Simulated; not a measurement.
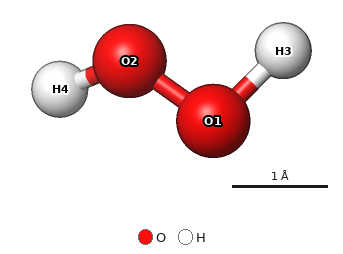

*The starting structure (ball-and-stick view, seen at a tilt; atoms are numbered from 1 in the order of the input).*

Bond lengths as drawn: H–O 0.95 to 1.05 Å and O–O 1.10 Å.

**H$_{2}$O$_{2}$: saddle-point search**

H$_{2}$O$_{2}$, computed with wB97/STO-3G, RKS.

The atoms were displaced at random from an optimised geometry. Figures and captions count atoms from 1; the log counts them from 0 in places.

Input
```yaml
crystal:
  periodic: [false, false, false]
  atoms:
    - {symbol: O, position_ang: [-0.467906, -0.415015, 0.016659]}
    - {symbol: O, position_ang: [0.149843, 0.495714, 0.051372]}
    - {symbol: H, position_ang: [0.188454, -1.056265, 0.525567]}
    - {symbol: H, position_ang: [0.229510, 1.085578, -0.689054]}
basis:
  gaussian:
    orbitals: STO-3G
hamiltonian:
  xc: {name: wB97}
saddle:
  max_steps: 50
  seed: 75
```

Run as:
```bash
dft run in.yaml --threads 1 --pin off --max-ram 2610MiB --events-out events.jsonl --progress --plain --runs-dir runs
```

Output
```
Functional definition: wB97
  name "wB97"
  parameter omega = 0.4/bohr
  parameter cx1 = 1.13116
  parameter cx2 = -2.74915
  parameter cx3 = 12.0900
  parameter cx4 = -5.71642
  parameter css1 = -2.55352
  parameter css2 = 11.8926
  parameter css3 = -26.9452
  parameter css4 = 17.0927
  parameter cos1 = 3.99051
  parameter cos2 = -17.0066
  parameter cos3 = 1.07292
  parameter cos4 = 8.88211
  exchange = spin_sum(e_x_unif_sr(omega)*poly(b97_u_x, 1, cx1, cx2, cx3, cx4)) + exact_x_lr(omega)
  correlation = spin_sum(e_c_pw_same_spin*poly(b97_u_same, 1, css1, css2, css3, css4))
      + integral(e_c_pw_opposite_spin*poly(b97_u_opposite, 1, cos1, cos2, cos3, cos4))
177 factors; integrals over basis functions are off by at most 4.1e-6 eV
80 factors; integrals over basis functions are off by at most 9.5e-7 eV
mean field evaluation 1: about -4060.2845 eV, gradient 1.1e1 eV
mean field evaluation 2: about -4060.6886 eV, gradient 2.1e0 eV
mean field evaluation 4: about -4060.7057 eV, gradient 1.6e-1 eV
mean field evaluation 8: about -4060.6787 eV, gradient 3.2e-3 eV
mean field -4060.67869848 eV, -149.2271897423 hartree, gradient 4.4e-5 eV, S^2 0.000000; 0 other end points of the search recorded, 0 dependent functions left out
the calculation of the forces begins
reference -4060.67869496 eV, -149.2271896128 hartree; 9, 9 occupied and 3, 3 virtual orbitals, 177 factors
saddle search: the rotation starts from a random direction (saddle.seed = 75)
these checks for a lower state are left out or cut short: stability, starts, cluster_reference, orbital_swaps, neighbouring_geometries, increment
177 factors; integrals over basis functions are off by at most 4.1e-6 eV
80 factors; integrals over basis functions are off by at most 9.5e-7 eV
mean field evaluation 16: about -4060.1967 eV, gradient 1.4e-5 eV
mean field -4060.19665938 eV, -149.2094751321 hartree, gradient 4.4e-6 eV, S^2 0.000000; 0 other end points of the search recorded, 0 dependent functions left out
[... from here on the field's lines of each further geometry are left out, up to the last ...]
saddle step   1: F+E_penalty+E_count = -4060.67869848 eV  max|allowed force component| = 3.550e1 eV/Å  curvature = -33.0733 eV/Å²  mode residual = 7.64e-2 eV/Å²  Δτ_max = 0.0000 Å  (19 rotations, 23 force calls, 443 SCF iters)  cluster: 3 rotations left out, max|force component along them| = 4.310e-6 eV/Å
saddle step   2: F+E_penalty+E_count = -4065.71617885 eV  max|allowed force component| = 1.132e1 eV/Å  curvature = +0.2713 eV/Å²  mode residual = 1.20e1 eV/Å²  Δτ_max = 0.2000 Å  (1 rotations, 4 force calls, 86 SCF iters)  cluster: 3 rotations left out, max|force component along them| = 2.179e-7 eV/Å
saddle step   3: F+E_penalty+E_count = -4066.58624757 eV  max|allowed force component| = 2.720e0 eV/Å  curvature = +1.5419 eV/Å²  mode residual = 8.09e0 eV/Å²  Δτ_max = 0.0890 Å  (1 rotations, 4 force calls, 81 SCF iters)  cluster: 3 rotations left out, max|force component along them| = 1.224e-6 eV/Å
saddle step   4: F+E_penalty+E_count = -4066.64909926 eV  max|allowed force component| = 1.284e0 eV/Å  curvature = +2.2031 eV/Å²  mode residual = 7.63e0 eV/Å²  Δτ_max = 0.0614 Å  (1 rotations, 4 force calls, 79 SCF iters)  cluster: 3 rotations left out, max|force component along them| = 1.268e-6 eV/Å
saddle step   5: F+E_penalty+E_count = -4066.63724065 eV  max|allowed force component| = 1.612e0 eV/Å  curvature = +1.9346 eV/Å²  mode residual = 4.64e0 eV/Å²  Δτ_max = 0.0519 Å  (1 rotations, 4 force calls, 79 SCF iters)  cluster: 3 rotations left out, max|force component along them| = 1.461e-6 eV/Å
saddle step   6: F+E_penalty+E_count = -4066.63561676 eV  max|allowed force component| = 1.363e0 eV/Å  curvature = +1.8091 eV/Å²  mode residual = 2.72e0 eV/Å²  Δτ_max = 0.0560 Å  (1 rotations, 4 force calls, 78 SCF iters)  cluster: 3 rotations left out, max|force component along them| = 1.223e-6 eV/Å
saddle step   7: F+E_penalty+E_count = -4066.62239438 eV  max|allowed force component| = 1.357e0 eV/Å  curvature = +1.7163 eV/Å²  mode residual = 2.08e0 eV/Å²  Δτ_max = 0.0564 Å  (1 rotations, 4 force calls, 78 SCF iters)  cluster: 3 rotations left out, max|force component along them| = 1.208e-6 eV/Å
saddle step   8: F+E_penalty+E_count = -4066.59527766 eV  max|allowed force component| = 1.151e0 eV/Å  curvature = +1.1082 eV/Å²  mode residual = 1.70e0 eV/Å²  Δτ_max = 0.0575 Å  (1 rotations, 4 force calls, 77 SCF iters)  cluster: 3 rotations left out, max|force component along them| = 7.404e-7 eV/Å
saddle step   9: F+E_penalty+E_count = -4066.55720718 eV  max|allowed force component| = 9.640e-1 eV/Å  curvature = +0.1957 eV/Å²  mode residual = 1.52e0 eV/Å²  Δτ_max = 0.0575 Å  (1 rotations, 4 force calls, 76 SCF iters)  cluster: 3 rotations left out, max|force component along them| = 6.075e-7 eV/Å
saddle step  10: F+E_penalty+E_count = -4066.51341748 eV  max|allowed force component| = 7.509e-1 eV/Å  curvature = -0.8109 eV/Å²  mode residual = 1.85e0 eV/Å²  Δτ_max = 0.0567 Å  (1 rotations, 3 force calls, 63 SCF iters)  cluster: 3 rotations left out, max|force component along them| = 3.145e-7 eV/Å
saddle step  11: F+E_penalty+E_count = -4066.36875688 eV  max|allowed force component| = 1.554e0 eV/Å  curvature = +2.0117 eV/Å²  mode residual = 1.33e0 eV/Å²  Δτ_max = 0.2000 Å  (1 rotations, 4 force calls, 85 SCF iters)  cluster: 3 rotations left out, max|force component along them| = 3.428e-7 eV/Å
saddle step  12: F+E_penalty+E_count = -4066.34148015 eV  max|allowed force component| = 1.103e0 eV/Å  curvature = +0.3550 eV/Å²  mode residual = 2.46e0 eV/Å²  Δτ_max = 0.0549 Å  (1 rotations, 4 force calls, 83 SCF iters)  cluster: 3 rotations left out, max|force component along them| = 4.162e-7 eV/Å
saddle step  13: F+E_penalty+E_count = -4066.29359245 eV  max|allowed force component| = 1.037e0 eV/Å  curvature = -0.1593 eV/Å²  mode residual = 3.31e0 eV/Å²  Δτ_max = 0.0515 Å  (1 rotations, 3 force calls, 63 SCF iters)  cluster: 3 rotations left out, max|force component along them| = 6.026e-7 eV/Å
saddle step  14: F+E_penalty+E_count = -4066.36354110 eV  max|allowed force component| = 1.356e0 eV/Å  curvature = -1.0760 eV/Å²  mode residual = 3.55e0 eV/Å²  Δτ_max = 0.2000 Å  (1 rotations, 3 force calls, 65 SCF iters)  cluster: 3 rotations left out, max|force component along them| = 5.082e-8 eV/Å
saddle step  15: F+E_penalty+E_count = -4066.39357185 eV  max|allowed force component| = 7.396e-1 eV/Å  curvature = -3.3095 eV/Å²  mode residual = 3.45e0 eV/Å²  Δτ_max = 0.0714 Å  (1 rotations, 3 force calls, 66 SCF iters)  cluster: 3 rotations left out, max|force component along them| = 4.396e-7 eV/Å
saddle step  16: F+E_penalty+E_count = -4066.41269365 eV  max|allowed force component| = 2.509e-1 eV/Å  curvature = -3.6287 eV/Å²  mode residual = 4.04e0 eV/Å²  Δτ_max = 0.0207 Å  (1 rotations, 3 force calls, 64 SCF iters)  cluster: 3 rotations left out, max|force component along them| = 4.383e-8 eV/Å
saddle step  17: F+E_penalty+E_count = -4066.41348358 eV  max|allowed force component| = 1.663e-1 eV/Å  curvature = -3.7708 eV/Å²  mode residual = 1.99e0 eV/Å²  Δτ_max = 0.0048 Å  (1 rotations, 3 force calls, 57 SCF iters)  cluster: 3 rotations left out, max|force component along them| = 2.817e-7 eV/Å
saddle search: the force at step 18 is within saddle.f_tol, and the search now checks the order of the point unasked, as it does wherever a lone molecule whose rigid rotations it leaves out would converge (saddle.isolated_cluster): at most 100 rotations across the mode and 202 force calls, two more next to a line or behind a second negative curvature, two more where it reads a positive, two for each turn that reads one and six more at each negative that it reads, and up to 22 at one that stands (24 where saddle.amplitude is under 0.005 Å), over each length that the point is read over (saddle.order_check: false declines the check)
saddle search: the rotation starts from a random direction (saddle.seed = 75)
the calculation of the forces begins
reference -4066.41372332 eV, -149.4379480179 hartree; 9, 9 occupied and 3, 3 virtual orbitals, 177 factors
177 factors; integrals over basis functions are off by at most 4.7e-6 eV
80 factors; integrals over basis functions are off by at most 8.8e-6 eV
mean field -4066.41385889 eV, -149.4379530001 hartree, gradient 1.8e-5 eV, S^2 0.000000; 1 other end points of the search recorded, 0 dependent functions left out
the calculation of the forces begins
reference -4066.41385575 eV, -149.4379528845 hartree; 9, 9 occupied and 3, 3 virtual orbitals, 177 factors
saddle step  18: F+E_penalty+E_count = -4066.41385889 eV  max|allowed force component| = 1.736e-2 eV/Å  curvature = -3.7820 eV/Å² (error put at 0.0064; -3.7878 at half of saddle.amplitude)  mode residual = 2.28e0 eV/Å²  Δτ_max = 0.0033 Å  (1 rotations, 24 force calls, 380 SCF iters)  order check (unasked): positive, curvature across the mode = +7.9272 eV/Å²; +7.6968 less its residual, +7.6956 less it at half of saddle.amplitude; error put at 0.0013 (15 force calls)  cluster: 3 rotations left out, max|force component along them| = 2.032e-7 eV/Å
```

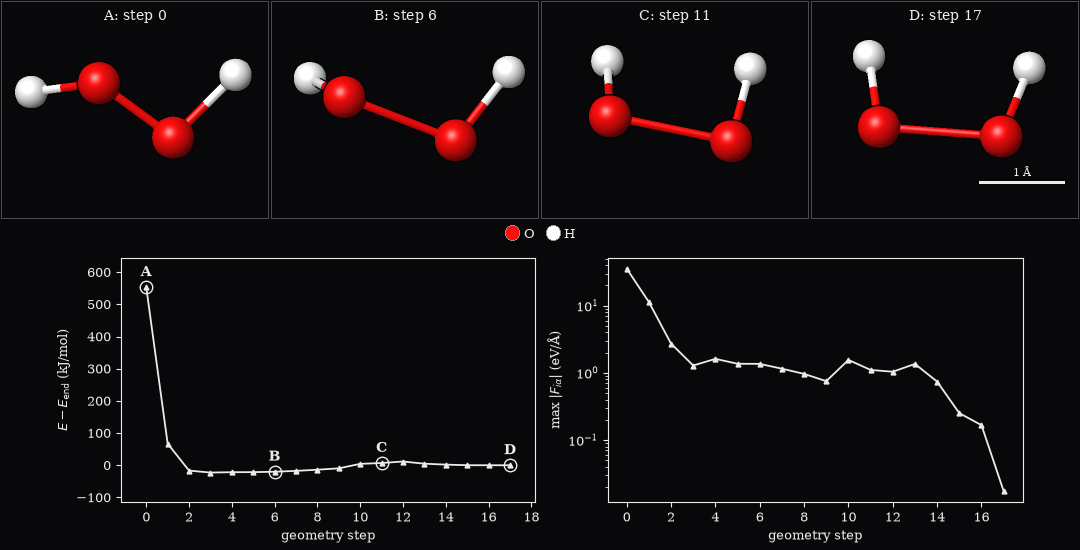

*Frames of the saddle-point search (ball-and-stick view, seen on its broad side) above the curves, on which the letters mark them (the first geometry is step 0 here and step 1 in the log).*

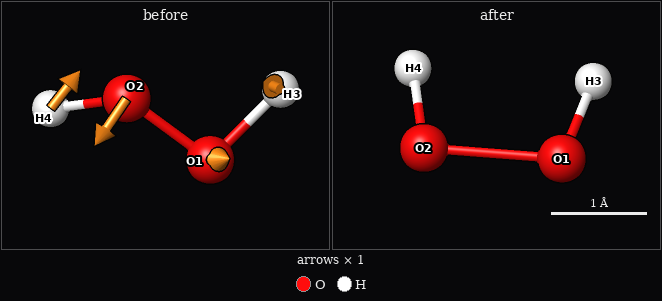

*Before (left) and after (right) the saddle-point search, at one scale (ball-and-stick view, seen on its broad side). The orange arrows give the displacements, at true length.*

The largest move after the best rigid fit is that of O2, 0.63 Å. Largest moves by element: O 0.63 Å, H 0.54 Å. Among the contacts that change: O1–O2 1.101 → 1.460 Å, O2–H4 0.950 → 1.031 Å, O1–H3 1.049 → 1.031 Å. Among the angles that change: O1–O2–H4 122.4° → 102.6°, O2–O1–H3 98.0° → 102.6°. The energy falls by 553.4 kJ/mol in 17 geometry steps. Largest force component: 36 eV/Å at the start, 0.017 eV/Å at the end. (Atoms are counted from 1 in the order of the input.)

```
WARN: saddle search: converged after 18 steps; from 10 of them it moved with no negative curvature along its mode to follow; the point found lies 0.526 Å from the start (the largest move of one atom). A search that has climbed so is the less sure of closing on the saddle that was meant: its order check read positive: it found no second negative curvature, which short of reading every direction across the mode is no proof (saddle.order_check, Limitations), and says nothing of whether the point is that saddle. Compare its geometry with the start
Total energy: -4066.41385575 eV, -149.4379528845 hartree
Atom 0 at    -0.493880    -0.471268     0.493461 Å, force    -0.017360     0.011272    -0.006381 eV/Å
Atom 1 at    -0.205611     0.882089     0.028410 Å, force     0.009903    -0.013681     0.012948 eV/Å
Atom 2 at     0.215967    -1.034537     0.001470 Å, force     0.014106     0.003285     0.002200 eV/Å
Atom 3 at     0.583426     0.733728    -0.618797 Å, force    -0.006649    -0.000876    -0.008766 eV/Å
Dipole moment:     0.386342    -0.183310    -0.293649 e Å
```

Trajectory as extended XYZ (Å, eV, eV/Å), 18 frames, from step=1 to step=18
```
4
Properties=species:S:1:pos:R:3:forces:R:3 step=1 energy=-4060.67870
O    -0.4679   -0.4150    0.0167  -21.7591 -34.6763  -1.3989
O     0.1498    0.4957    0.0514   23.1904  35.5013   7.4094
H     0.1885   -1.0563    0.5256   -1.1473  -1.8048  -0.8842
H     0.2295    1.0856   -0.6891   -0.2840   0.9797  -5.1263
4
Properties=species:S:1:pos:R:3:forces:R:3 step=2 energy=-4065.71618
O    -0.4177   -0.4552    0.0258   -6.7503 -11.3249  -1.7693
O     0.1609    0.6700    0.1489    6.0866  10.9270   2.6671
H     0.1411   -1.1884    0.5202    0.6042   1.0350  -0.3332
H     0.2156    1.0836   -0.7903    0.0595  -0.6372  -0.5646
4
Properties=species:S:1:pos:R:3:forces:R:3 step=3 energy=-4066.58625
O    -0.4514   -0.4939    0.0596   -2.7199  -2.3794  -1.2130
O     0.1467    0.7554    0.1693    1.7868   1.9757   1.3245
H     0.1571   -1.2109    0.4852    1.0123   0.8891   0.2046
H     0.2476    1.0593   -0.8096   -0.0792  -0.4854  -0.3160
4
Properties=species:S:1:pos:R:3:forces:R:3 step=4 energy=-4066.64910
O    -0.4866   -0.5062    0.0915   -0.8463   0.2352  -0.5568
O     0.1235    0.8104    0.1837    0.3911  -1.1229   0.2881
H     0.1823   -1.2255    0.4508    0.5960   1.2839   0.0323
H     0.2807    1.0313   -0.8214   -0.1408  -0.3963   0.2364
4
Properties=species:S:1:pos:R:3:forces:R:3 step=5 energy=-4066.63724
O    -0.5105   -0.4919    0.1352   -0.5790  -0.3334  -0.3916
O     0.0833    0.8249    0.1807    0.5543  -0.8969   0.3518
H     0.2086   -1.2213    0.4067    0.2057   1.6123  -0.1074
H     0.3185    0.9984   -0.8181   -0.1811  -0.3820   0.1472
4
Properties=species:S:1:pos:R:3:forces:R:3 step=6 energy=-4066.63562
O    -0.5295   -0.4900    0.1825   -0.5861  -0.0293  -0.4763
O     0.0454    0.8374    0.1774    0.6115  -0.9091   0.1684
H     0.2274   -1.2014    0.3578    0.2965   1.3635   0.0021
H     0.3567    0.9640   -0.8131   -0.3220  -0.4251   0.3059
4
Properties=species:S:1:pos:R:3:forces:R:3 step=7 energy=-4066.62239
O    -0.5471   -0.4855    0.2292   -0.2427  -0.1501  -0.5249
O     0.0089    0.8481    0.1674    0.6063  -0.7571   0.3036
H     0.2459   -1.1805    0.3087    0.0293   1.3571   0.0472
H     0.3922    0.9279   -0.8008   -0.3930  -0.4498   0.1740
4
Properties=species:S:1:pos:R:3:forces:R:3 step=8 energy=-4066.59528
O    -0.5552   -0.4849    0.2763   -0.1838  -0.0164  -0.5999
O    -0.0283    0.8599    0.1550    0.6072  -0.6851   0.3040
H     0.2569   -1.1549    0.2584    0.0499   1.1510   0.1349
H     0.4265    0.8899   -0.7852   -0.4732  -0.4496   0.1610
4
Properties=species:S:1:pos:R:3:forces:R:3 step=9 energy=-4066.55721
O    -0.5568   -0.4840    0.3228   -0.1168   0.0330  -0.6256
O    -0.0652    0.8709    0.1378    0.5638  -0.5775   0.3303
H     0.2636   -1.1279    0.2081    0.0434   0.9640   0.1969
H     0.4582    0.8511   -0.7642   -0.4904  -0.4194   0.0984
4
Properties=species:S:1:pos:R:3:forces:R:3 step=10 energy=-4066.51342
O    -0.5511   -0.4831    0.3686   -0.0928   0.0807  -0.5786
O    -0.1019    0.8803    0.1161    0.4805  -0.4782   0.3180
H     0.2651   -1.1002    0.1586    0.0635   0.7509   0.2179
H     0.4877    0.8131   -0.7388   -0.4513  -0.3534   0.0427
4
Properties=species:S:1:pos:R:3:forces:R:3 step=11 energy=-4066.36876
O    -0.5848   -0.4683    0.3825    0.9735  -1.5543  -0.4919
O    -0.1144    0.8610    0.1390    0.7915   1.2568  -0.6732
H     0.3098   -0.9272    0.0689   -1.2369  -0.6747   0.9766
H     0.4893    0.6445   -0.6858   -0.5281   0.9722   0.1885
4
Properties=species:S:1:pos:R:3:forces:R:3 step=12 energy=-4066.34148
O    -0.5573   -0.4863    0.4241    0.2173   0.6091  -0.2948
O    -0.1442    0.8862    0.1005   -0.0298  -0.4226   0.0747
H     0.2845   -0.9191    0.0292   -0.0850  -1.1031   0.4907
H     0.5170    0.6292   -0.6493   -0.1025   0.9167  -0.2706
4
Properties=species:S:1:pos:R:3:forces:R:3 step=13 energy=-4066.29359
O    -0.5311   -0.4765    0.4669    0.2751   0.0185  -0.2687
O    -0.1826    0.8863    0.0661    0.1877  -0.0486  -0.1123
H     0.2661   -0.9181   -0.0145   -0.3577  -1.0067   0.5731
H     0.5474    0.6183   -0.6140   -0.1051   1.0368  -0.1921
4
Properties=species:S:1:pos:R:3:forces:R:3 step=14 energy=-4066.36354
O    -0.4736   -0.4726    0.5123    0.3811   0.5806  -0.3471
O    -0.2242    0.9019    0.0042    0.2149  -1.3564  -0.0139
H     0.1942   -1.1036    0.0050   -0.3063   0.9108   0.0291
H     0.6035    0.7844   -0.6170   -0.2898  -0.1350   0.3318
4
Properties=species:S:1:pos:R:3:forces:R:3 step=15 energy=-4066.39357
O    -0.5043   -0.4763    0.5074    0.7007  -0.2900  -0.5415
O    -0.2016    0.8628    0.0239   -0.2487   0.7396   0.0849
H     0.2117   -1.0346    0.0018   -0.3484  -0.0095   0.2957
H     0.5941    0.7580   -0.6286   -0.1036  -0.4401   0.1608
4
Properties=species:S:1:pos:R:3:forces:R:3 step=16 energy=-4066.41269
O    -0.4943   -0.4694    0.4937    0.0661  -0.2509  -0.0318
O    -0.2061    0.8798    0.0290    0.1244   0.1761  -0.1153
H     0.2149   -1.0409    0.0033   -0.0837   0.1216   0.0627
H     0.5854    0.7406   -0.6215   -0.1068  -0.0468   0.0844
4
Properties=species:S:1:pos:R:3:forces:R:3 step=17 energy=-4066.41348
O    -0.4937   -0.4697    0.4929    0.0009  -0.1663   0.0073
O    -0.2062    0.8811    0.0292    0.1017   0.0995  -0.0823
H     0.2157   -1.0377    0.0023   -0.0342   0.0712   0.0312
H     0.5841    0.7362   -0.6199   -0.0683  -0.0044   0.0438
4
Properties=species:S:1:pos:R:3:forces:R:3 step=18 energy=-4066.41386
O    -0.4939   -0.4713    0.4935   -0.0174   0.0113  -0.0064
O    -0.2056    0.8821    0.0284    0.0099  -0.0137   0.0129
H     0.2160   -1.0345    0.0015    0.0141   0.0033   0.0022
H     0.5834    0.7337   -0.6188   -0.0066  -0.0009  -0.0088
```

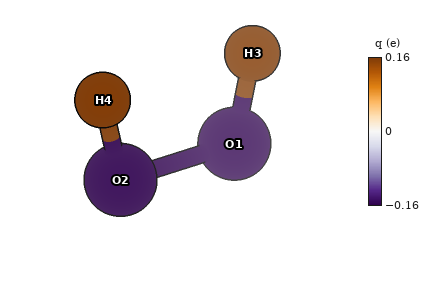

*Mulliken charges, as the colour of each atom (ball-and-stick view, seen at a tilt; atoms are numbered from 1 in the order of the input).*

By element: O −0.16 and H +0.16 e.

Key numbers

```tsv
quantity	value
outcome	converged
total energy	−149.437953 hartree
basis functions	12
largest force	0.022 eV/Å
dipole moment	2.49 D
hardware	1 thread of Intel Xeon @ 2.50GHz (Skylake/Cascade Lake), 16 GiB of memory available, shared host
wall time	66 s
peak memory	0.11 GiB
```
